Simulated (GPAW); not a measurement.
## Run report: SiN2H5, property calculation

- system: SiN2H5, multiplicity 2, SMILES [NH][SiH2]N
- method: PBE/dzp, UKS, scalar-relativistic datasets (GPAW 26.7.0)

The geometry comes from this level: GFN2-xTB.

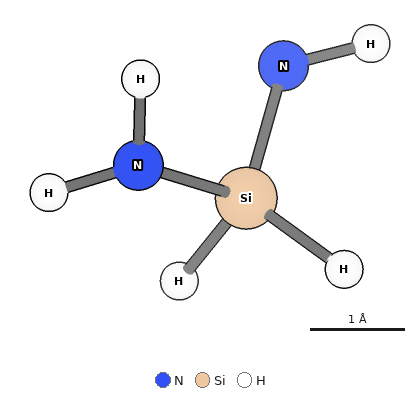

The structure (ball-and-stick view, seen at a tilt).

Input file (run.py)
```python
import numpy as np
from ase.io import read
from ase.units import Debye
from gpaw import GPAW

# Structure
mol = read('run.xyz')
mol.center(vacuum=4.5)
mol.set_initial_magnetic_moments([0.333333, 0.333333, 0.333333, 0.0, 0.0, 0.0, 0.0, 0.0])

# GPAW settings
dft = GPAW(mode='lcao',
           basis='dzp',
           h=0.18,
           xc='PBE',
           occupations={'name': 'fermi-dirac', 'width': 0.0, 'fixmagmom': True},
           maxiter=150,
           symmetry='off',
           txt='-')
mol.calc = dft

energy = mol.get_potential_energy()
print(f'Energy                  {energy:.5f} eV')
forces = mol.get_forces()
print('Forces (eV/Ang)')
for symbol, f in zip(mol.symbols, forces):
    print(f'{symbol:2} {f[0]:9.4f} {f[1]:9.4f} {f[2]:9.4f}')
dipole = mol.get_dipole_moment() / Debye
print(f'Dipole: {np.linalg.norm(dipole):.3f} D')
print('Moments:', mol.get_magnetic_moments().round(3))
```

File run.xyz
```
8

N     -1.502830     0.522510     0.292810
Si     0.080550     0.476790    -0.248330
N      0.802420    -1.045550     0.205050
H     -1.930420     1.335060     0.706580
H      0.080430     0.472840    -1.720760
H      1.045270     1.472280     0.241980
H      0.439260    -1.499500     1.027680
H      0.985320    -1.734430    -0.505010
```

Run on 1 thread of Arm Neoverse V1, 24 GiB of memory available, shared host.

Command:
```bash
python3 -u run.py | tee run.out
```

Output
```
__  _  _
 | _ |_)|_||  |
 |__||  | ||/\| - 26.7.0

units:  Angstrom and eV
cores:  1
OpenMP: False

Versions:
  Python: 3.12.14
  ASE:    3.29.0
  Numpy:  2.5.5
  Scipy:  1.18.1
  Libxc:  7.0.0

        _gpaw.cpython-312-aarch64-linux-gnu.so

Input parameters:
  mode=LCAO(),
  basis={'default': 'dzp'},
  h=0.18,
  maxiter=150,
  occupations=Occupations(name='fermi-dirac', width=0.0, fixmagmom=True),
  symmetry=Symmetry(point_group=False, time_reversal=False),
  xc=XC(name='PBE')
        .----------------------------.
       /|                            |
      / |                            |
     /  |                            |
    /   |                            |
   /    |                            |
  /     |                            |
 *      |                            |
 |      |       H                    |
 |      |        N      H            |
 |      |           HNi              |
 |      |                            |
 |      |            HH              |
 |      |                            |
 |      .----------------------------.
 |     /                            /
 |    /                            /
 |   /                            /
 |  /                            /
 | /                            /
 |/                            /
 *----------------------------*

Atoms  # Å, Bohr magnetons
|   | symbol |        x |        y |        z |    initial magnetic moments |
|---|--------|----------|----------|----------|-----------------------------|
| 0 |      N | 4.927590 | 6.756940 | 6.513570 | ( 0.0000,  0.0000,  0.3333) |
| 1 |     Si | 6.510970 | 6.711220 | 5.972430 | ( 0.0000,  0.0000,  0.3333) |
| 2 |      N | 7.232840 | 5.188880 | 6.425810 | ( 0.0000,  0.0000,  0.3333) |
| 3 |      H | 4.500000 | 7.569490 | 6.927340 | ( 0.0000,  0.0000,  0.0000) |
| 4 |      H | 6.510850 | 6.707270 | 4.500000 | ( 0.0000,  0.0000,  0.0000) |
| 5 |      H | 7.475690 | 7.706710 | 6.462740 | ( 0.0000,  0.0000,  0.0000) |
| 6 |      H | 6.869680 | 4.734930 | 7.248440 | ( 0.0000,  0.0000,  0.0000) |
| 7 |      H | 7.415740 | 4.500000 | 5.715750 | ( 0.0000,  0.0000,  0.0000) |

Unit cell  # Å
| periodic |         x |         y |         z |   lengths |    angles |
|----------|-----------|-----------|-----------|-----------|-----------|
|       no | 11.975690 |  0.000000 |  0.000000 | 11.975690 | 90.000000 |
|       no |  0.000000 | 12.206710 |  0.000000 | 12.206710 | 90.000000 |
|       no |  0.000000 |  0.000000 | 11.748440 | 11.748440 | 90.000000 |

Number of symmetries: 1
Symmetry operations  # r_c * U_cc + t_c -> r_c
|   | kind |            matrix            |
|---|------|------------------------------|
| 0 |  E   |  1, 0, 0,  0, 1, 0,  0, 0, 1 |

BZ-sampling:
  Number of BZ points: 1
  Number of IBZ points: 1

  Monkhorst-Pack size: [1, 1, 1]
  Monkhorst-Pack shift: [0, 0, 0]

K-points  # in reciprocal-cell coordinates
|   |                                coordinates |     weight |
|---|--------------------------------------------|------------|
| 0 | (  0.00000000,   0.00000000,   0.00000000) | 1.00000000 |

basis functions: 64
Spin-components: 2 (collinear spins)
Bands:           16
Projectors:      30
Spin-degeneracy: 1
Datatype:        <class 'float'>

  Storage: CPU
  Wave functions: 16_384 bytes (16_384 per core)

Parallelization:
  kpt:    1
  domain: 1
  band:   1

Density:
  Valence electrons: 19.0
  Components: 2
  Grid points: [68 68 64]
  Charge: 0.0  # |e|

Potential:
  Grid points: [68 68 64]

species:
  N:
    name:    Nitrogen
    Z:       7.0
    valence: 5
    core:    2
    charge:  0.0  # [|e|]
    file:    N.PBE.gz
    compensation charges:
      type: gauss
      rc: 0.18  # [Å]
      lmax: 2
    cutoffs:
      filter: 1.11  # [Å]
      core: 0.96  # [Å]
    projectors
    | kind |    occ | energy [eV] | rcut [Å] |
    |------|--------|-------------|----------|
    |   2s |  2.000 |     -18.583 |    0.603 |
    |   2p |  3.000 |      -7.089 |    0.529 |
    |    s |        |       8.629 |    0.603 |
    |    p |        |      20.123 |    0.529 |
    |    d |        |       0.000 |    0.577 |

    LCAO basis set for N:
      Name: dzp
      File: N.dzp.basis.gz
      Number of radial functions: 5
      Number of spherical harmonics: 13
        l=0, rc=4.8594 Bohr: 2s-sz confined orbital
        l=1, rc=6.0625 Bohr: 2p-sz confined orbital
        l=0, rc=2.6094 Bohr: 2s-dz split-valence wave
        l=1, rc=3.2656 Bohr: 2p-dz split-valence wave
        l=2, rc=6.0625 Bohr: d-type Gaussian polarization
      Number of RI-basis functions 0

  Si:
    name:    Silicon
    Z:       14.0
    valence: 4
    core:    10
    charge:  0.0  # [|e|]
    file:    Si.PBE.gz
    compensation charges:
      type: gauss
      rc: 0.33  # [Å]
      lmax: 2
    cutoffs:
      filter: 1.86  # [Å]
      core: 2.06  # [Å]
    projectors
    | kind |    occ | energy [eV] | rcut [Å] |
    |------|--------|-------------|----------|
    |   3s |  2.000 |     -10.812 |    1.058 |
    |   3p |  2.000 |      -4.081 |    1.058 |
    |    s |        |      16.399 |    1.058 |
    |    p |        |      23.130 |    1.058 |
    |    d |        |       0.000 |    1.058 |

    LCAO basis set for Si:
      Name: dzp
      File: Si.dzp.basis.gz
      Number of radial functions: 5
      Number of spherical harmonics: 13
        l=0, rc=6.8594 Bohr: 3s-sz confined orbital
        l=1, rc=9.0625 Bohr: 3p-sz confined orbital
        l=0, rc=3.8906 Bohr: 3s-dz split-valence wave
        l=1, rc=5.2344 Bohr: 3p-dz split-valence wave
        l=2, rc=9.0625 Bohr: d-type Gaussian polarization
      Number of RI-basis functions 0

  H:
    name:    Hydrogen
    Z:       1.0
    valence: 1
    core:    0
    charge:  0.0  # [|e|]
    file:    H.PBE.gz
    compensation charges:
      type: gauss
      rc: 0.15  # [Å]
      lmax: 2
    cutoffs:
      filter: 0.85  # [Å]
      core: 0.53  # [Å]
    projectors
    | kind |    occ | energy [eV] | rcut [Å] |
    |------|--------|-------------|----------|
    |   1s |  1.000 |      -6.494 |    0.476 |
    |    s |        |      20.717 |    0.476 |
    |    p |        |       0.000 |    0.476 |

    LCAO basis set for H:
      Name: dzp
      File: H.dzp.basis.gz
      Number of radial functions: 3
      Number of spherical harmonics: 5
        l=0, rc=6.4219 Bohr: 1s-sz confined orbital
        l=0, rc=3.6094 Bohr: 1s-dz split-valence wave
        l=1, rc=6.4219 Bohr: p-type Gaussian polarization
      Number of RI-basis functions 0

Reference energy: -10912.238070  # eV

eigensolver:
  <gpaw.new.lcao.eigensolver.LCAOEigensolver object at 0xea99b2ccd5b0>
density mixing:
  MSR1-Mixer
  Pratt-step length: 0.05
  Maximum mixing coefficient: 0.75
  Old densities: 10
  SVD Regularization: 0.005
  Good broyden scale: 1.0
  Trust region scale: 1.0
  Backstep threshold: 4.0
  History deletion threshold: 6.0
  Fourier metric: weight=20.0, sigma=0.015

occupation numbers:
  Fixed magnetic moment: 1.000
  # Zero width

FastPoissonSolver using
    Stencil: 6*3+1=19 point O(h^6) finite-difference Laplacian
    FFT axes: []
    FST axes: [np.int64(2), np.int64(0), np.int64(1)]

xc functional:
  name: PBE with 2 nearest neighbor stencil
interpolation: tri-quintic # 5. degree polynomial

        .----------------------------.
       /|                            |
      / |                            |
     /  |                            |
    /   |                            |
   /    |                            |
  /     |                            |
 *      |                            |
 |      |       H                    |
 |      |        N      H            |
 |      |           HNi              |
 |      |                            |
 |      |            HH              |
 |      |                            |
 |      .----------------------------.
 |     /                            /
 |    /                            /
 |   /                            /
 |  /                            /
 | /                            /
 |/                            /
 *----------------------------*

Atoms  # Å, Bohr magnetons
|   | symbol |        x |        y |        z |    initial magnetic moments |
|---|--------|----------|----------|----------|-----------------------------|
| 0 |      N | 4.927590 | 6.756940 | 6.513570 | ( 0.0000,  0.0000,  0.3333) |
| 1 |     Si | 6.510970 | 6.711220 | 5.972430 | ( 0.0000,  0.0000,  0.3333) |
| 2 |      N | 7.232840 | 5.188880 | 6.425810 | ( 0.0000,  0.0000,  0.3333) |
| 3 |      H | 4.500000 | 7.569490 | 6.927340 | ( 0.0000,  0.0000,  0.0000) |
| 4 |      H | 6.510850 | 6.707270 | 4.500000 | ( 0.0000,  0.0000,  0.0000) |
| 5 |      H | 7.475690 | 7.706710 | 6.462740 | ( 0.0000,  0.0000,  0.0000) |
| 6 |      H | 6.869680 | 4.734930 | 7.248440 | ( 0.0000,  0.0000,  0.0000) |
| 7 |      H | 7.415740 | 4.500000 | 5.715750 | ( 0.0000,  0.0000,  0.0000) |

Unit cell  # Å
| periodic |         x |         y |         z |   lengths |    angles |
|----------|-----------|-----------|-----------|-----------|-----------|
|       no | 11.975690 |  0.000000 |  0.000000 | 11.975690 | 90.000000 |
|       no |  0.000000 | 12.206710 |  0.000000 | 12.206710 | 90.000000 |
|       no |  0.000000 |  0.000000 | 11.748440 | 11.748440 | 90.000000 |

Number of symmetries: 1
Symmetry operations  # r_c * U_cc + t_c -> r_c
|   | kind |            matrix            |
|---|------|------------------------------|
| 0 |  E   |  1, 0, 0,  0, 1, 0,  0, 0, 1 |

BZ-sampling:
  Number of BZ points: 1
  Number of IBZ points: 1

  Monkhorst-Pack size: [1, 1, 1]
  Monkhorst-Pack shift: [0, 0, 0]

K-points  # in reciprocal-cell coordinates
|   |                                coordinates |     weight |
|---|--------------------------------------------|------------|
| 0 | (  0.00000000,   0.00000000,   0.00000000) | 1.00000000 |

basis functions: 64
Spin-components: 2 (collinear spins)
Bands:           16
Projectors:      30
Spin-degeneracy: 1
Datatype:        <class 'float'>

  Storage: CPU
  Wave functions: 16_384 bytes (16_384 per core)

Parallelization:
  kpt:    1
  domain: 1
  band:   1

Density:
  Valence electrons: 19.0
  Components: 2
  Grid points: [68 68 64]
  Charge: 0.0  # |e|

Potential:
  Grid points: [68 68 64]

species:
  N:
    name:    Nitrogen
    Z:       7.0
    valence: 5
    core:    2
    charge:  0.0  # [|e|]
    file:    N.PBE.gz
    compensation charges:
      type: gauss
      rc: 0.18  # [Å]
      lmax: 2
    cutoffs:
      filter: 1.11  # [Å]
      core: 0.96  # [Å]
    projectors
    | kind |    occ | energy [eV] | rcut [Å] |
    |------|--------|-------------|----------|
    |   2s |  2.000 |     -18.583 |    0.603 |
    |   2p |  3.000 |      -7.089 |    0.529 |
    |    s |        |       8.629 |    0.603 |
    |    p |        |      20.123 |    0.529 |
    |    d |        |       0.000 |    0.577 |

    LCAO basis set for N:
      Name: dzp
      File: N.dzp.basis.gz
      Number of radial functions: 5
      Number of spherical harmonics: 13
        l=0, rc=4.8594 Bohr: 2s-sz confined orbital
        l=1, rc=6.0625 Bohr: 2p-sz confined orbital
        l=0, rc=2.6094 Bohr: 2s-dz split-valence wave
        l=1, rc=3.2656 Bohr: 2p-dz split-valence wave
        l=2, rc=6.0625 Bohr: d-type Gaussian polarization
      Number of RI-basis functions 0

  Si:
    name:    Silicon
    Z:       14.0
    valence: 4
    core:    10
    charge:  0.0  # [|e|]
    file:    Si.PBE.gz
    compensation charges:
      type: gauss
      rc: 0.33  # [Å]
      lmax: 2
    cutoffs:
      filter: 1.86  # [Å]
      core: 2.06  # [Å]
    projectors
    | kind |    occ | energy [eV] | rcut [Å] |
    |------|--------|-------------|----------|
    |   3s |  2.000 |     -10.812 |    1.058 |
    |   3p |  2.000 |      -4.081 |    1.058 |
    |    s |        |      16.399 |    1.058 |
    |    p |        |      23.130 |    1.058 |
    |    d |        |       0.000 |    1.058 |

    LCAO basis set for Si:
      Name: dzp
      File: Si.dzp.basis.gz
      Number of radial functions: 5
      Number of spherical harmonics: 13
        l=0, rc=6.8594 Bohr: 3s-sz confined orbital
        l=1, rc=9.0625 Bohr: 3p-sz confined orbital
        l=0, rc=3.8906 Bohr: 3s-dz split-valence wave
        l=1, rc=5.2344 Bohr: 3p-dz split-valence wave
        l=2, rc=9.0625 Bohr: d-type Gaussian polarization
      Number of RI-basis functions 0

  H:
    name:    Hydrogen
    Z:       1.0
    valence: 1
    core:    0
    charge:  0.0  # [|e|]
    file:    H.PBE.gz
    compensation charges:
      type: gauss
      rc: 0.15  # [Å]
      lmax: 2
    cutoffs:
      filter: 0.85  # [Å]
      core: 0.53  # [Å]
    projectors
    | kind |    occ | energy [eV] | rcut [Å] |
    |------|--------|-------------|----------|
    |   1s |  1.000 |      -6.494 |    0.476 |
    |    s |        |      20.717 |    0.476 |
    |    p |        |       0.000 |    0.476 |

    LCAO basis set for H:
      Name: dzp
      File: H.dzp.basis.gz
      Number of radial functions: 3
      Number of spherical harmonics: 5
        l=0, rc=6.4219 Bohr: 1s-sz confined orbital
        l=0, rc=3.6094 Bohr: 1s-dz split-valence wave
        l=1, rc=6.4219 Bohr: p-type Gaussian polarization
      Number of RI-basis functions 0

Reference energy: -10912.238070  # eV

eigensolver:
  <gpaw.new.lcao.eigensolver.LCAOEigensolver object at 0xea99b0b5bc80>
density mixing:
  MSR1-Mixer
  Pratt-step length: 0.05
  Maximum mixing coefficient: 0.75
  Old densities: 10
  SVD Regularization: 0.005
  Good broyden scale: 1.0
  Trust region scale: 1.0
  Backstep threshold: 4.0
  History deletion threshold: 6.0
  Fourier metric: weight=20.0, sigma=0.015

occupation numbers:
  Fixed magnetic moment: 1.000
  # Zero width

FastPoissonSolver using
    Stencil: 6*3+1=19 point O(h^6) finite-difference Laplacian
    FFT axes: []
    FST axes: [np.int64(2), np.int64(0), np.int64(1)]

xc functional:
  name: PBE with 2 nearest neighbor stencil
interpolation: tri-quintic # 5. degree polynomial

Initialization done in: 5.736 s

convergence criteria:
- Maximum [total energy] change in last 3 cyles: 0.0005 eV / valence electron
- Maximum integral of absolute [dens]ity change: 0.0001 electrons / valence electron
- Maximum integral of absolute [eigenst]ate change: 4e-08 eV^2 / valence electron
maximum number of iterations: 150

SCF iterations
|iter     |     time |      energy | eigst |  dens |  magmom |
|---------|----------|-------------|-------|-------|---------|
|iter:   1| 00:00:06 |  -39.100185 |      c|       |  +0.9994|
|iter:   2| 00:00:07 |  -38.530537 |      c| -0.55 |  +0.9994|
|iter:   3| 00:00:09 |  -36.762819 |      c| -0.58 |  +0.9998|
|iter:   4| 00:00:10 |  -37.037702 |      c| -1.10 |  +0.9999|
|iter:   5| 00:00:12 |  -36.706283 |      c| -1.11 |  +0.9999|
|iter:   6| 00:00:13 |  -36.700599 |      c| -1.42 |  +0.9999|
|iter:   7| 00:00:14 |  -36.698783c|      c| -1.93 |  +1.0000|
|iter:   8| 00:00:16 |  -36.699404c|      c| -2.29 |  +1.0000|
|iter:   9| 00:00:17 |  -36.699476c|      c| -2.63 |  +1.0000|
|iter:  10| 00:00:18 |  -36.699478c|      c| -3.09 |  +1.0000|
|iter:  11| 00:00:20 |  -36.699479c|      c| -3.81 |  +1.0000|
|iter:  12| 00:00:21 |  -36.699479c|      c| -4.40c|  +1.0000|

Converged in 12 steps
SCF loop duration: 15.316 s (1.276 s/step)
Energy contributions relative to reference atoms: (reference = -10912.238070)

Energy contributions:
  Kinetic:          39.046957
  Coulomb:         -38.874385
  Zero:              0.404328
  External:          0.000000
  Xc:              -37.276379
  Entropy:           0.000000
  Spinorbit:         0.000000
  ----------------------------
  Free energy:     -36.699479
  Extrapolated:    -36.699479

dipole moment: (0.037540, -0.034499, 0.041357)  # |e|*Ang

Total magnetic moment: (0.000000, 0.000000, 0.999969)

Local magnetic moments
|        x |        y |         z |
|----------|----------|-----------|
| 0.000000 | 0.000000 |  0.277850 |  # N    0
| 0.000000 | 0.000000 | -0.005224 |  # Si   1
| 0.000000 | 0.000000 |  0.037475 |  # N    2
| 0.000000 | 0.000000 | -0.004165 |  # H    3
| 0.000000 | 0.000000 |  0.030264 |  # H    4
| 0.000000 | 0.000000 |  0.010480 |  # H    5
| 0.000000 | 0.000000 | -0.000673 |  # H    6
| 0.000000 | 0.000000 | -0.000740 |  # H    7

Fermi levels: -5.842, -4.695
Eigenvalues  # (at kpt = [0.000, 0.000, 0.000])
| band index |      eig [eV] | occ [0-1] |      eig [eV] | occ [0-1] |
|------------|---------------|-----------|---------------|-----------|
|          0 |       -21.177 |     1.000 |       -21.004 |     1.000 |
|          1 |       -20.303 |     1.000 |       -19.437 |     1.000 |
|          2 |       -13.272 |     1.000 |       -13.129 |     1.000 |
|          3 |       -12.001 |     1.000 |       -11.949 |     1.000 |
|          4 |       -10.610 |     1.000 |       -10.371 |     1.000 |
|          5 |        -9.408 |     1.000 |        -9.225 |     1.000 |
|          6 |        -8.602 |     1.000 |        -8.303 |     1.000 |
|          7 |        -6.909 |     1.000 |        -5.950 |     1.000 |
|          8 |        -6.372 |     1.000 |        -5.895 |     1.000 |
|          9 |        -5.842 |     1.000 |        -4.695 |     0.000 |
|         10 |         0.882 |     0.000 |         1.004 |     0.000 |
|         11 |         0.990 |     0.000 |         1.172 |     0.000 |
|         12 |         2.333 |     0.000 |         2.436 |     0.000 |
|         13 |         2.542 |     0.000 |         2.687 |     0.000 |
|         14 |         3.154 |     0.000 |         3.238 |     0.000 |
|         15 |         3.560 |     0.000 |         3.604 |     0.000 |

Gap: 0.053 eV
Transition (v -> c):
  (s=1, k=0, n=8, [0.00, 0.00, 0.00]) -> (s=0, k=0, n=9, [0.00, 0.00, 0.00])
No difference between direct/indirect transitions
vacuum-level: 0.000  # V
Energy                  -36.69948 eV

Forces  # eV/Ang
|        x |        y |        z |
|----------|----------|----------|
| -1.22141 | -1.11668 | -0.19263 |  # N    0
|  1.31954 | -0.61803 |  0.00806 |  # Si   1
|  0.39968 |  0.92651 |  0.03047 |  # N    2
| -0.47410 |  1.24881 |  0.62871 |  # H    3
| -0.05491 |  0.12025 | -0.75658 |  # H    4
|  0.29323 |  0.73466 |  0.21596 |  # H    5
| -0.38072 | -0.47927 |  0.93768 |  # H    6
|  0.03179 | -0.74569 | -0.85323 |  # H    7

Force computation time: 0.521  # s
Forces (eV/Ang)
N    -1.2214   -1.1167   -0.1926
Si    1.3195   -0.6180    0.0081
N     0.3997    0.9265    0.0305
H    -0.4741    1.2488    0.6287
H    -0.0549    0.1203   -0.7566
H     0.2932    0.7347    0.2160
H    -0.3807   -0.4793    0.9377
H     0.0318   -0.7457   -0.8532
Dipole: 0.315 D
Moments: [ 0.278 -0.005  0.037 -0.004  0.03   0.01  -0.001 -0.001]
```

Results in brief

```tsv
quantity	value
outcome	converged
energy relative to the program's reference atoms	−36.6995 eV
basis functions	64
largest force	1.666 eV/Å
dipole moment	0.32 D
wall time	22 s
peak memory	1 GiB
```
